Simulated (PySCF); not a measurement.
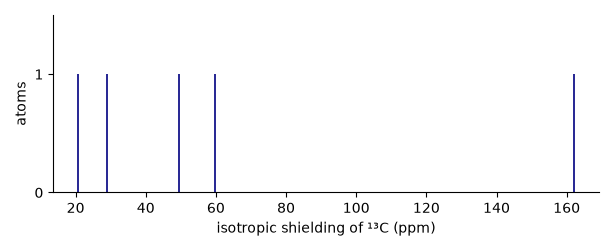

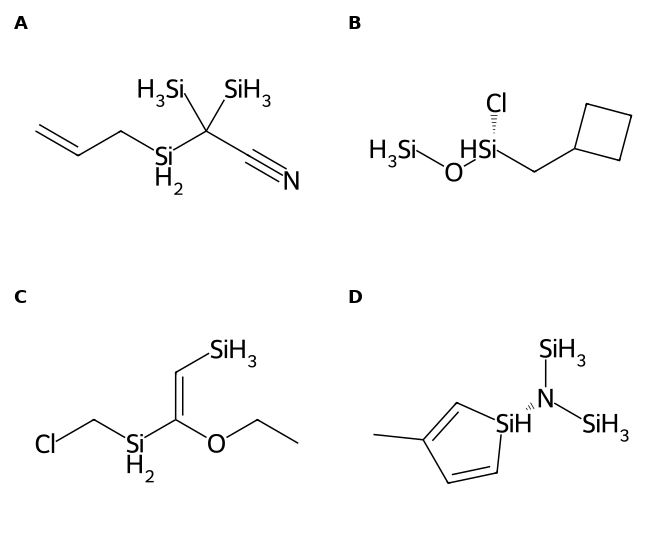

The sticks are computed shieldings of one of the molecules, for one fixed geometry (GFN2-xTB) with near-equal lines merged to their mean. Low shielding means a high chemical shift. Method: GIAO PBE0/pcSseg-1 NMR shielding, non-relativistic, gas phase (PySCF 2.14.0).

> Which molecule gives this pattern?

D, `CC1=C[Si@H](N([SiH3])[SiH3])C=C1`. Its 5 C atoms give lines at 20.7, 28.9, 49.4, 59.7, 162.0 ppm.

The geometry is semi-empirical. Around Si such bond lengths and angles can be off by a tenth of an ångström or more and by several degrees, and values that hang on the shape move with them.

Cost: 4 timed runs behind this (PBE0/pcSseg-1 NMR shielding; inputs of 22 atoms) needed 1.7 to 1.9 min of wall time each, on one thread of Arm Neoverse N1. The hosts were shared, so the times are rough.
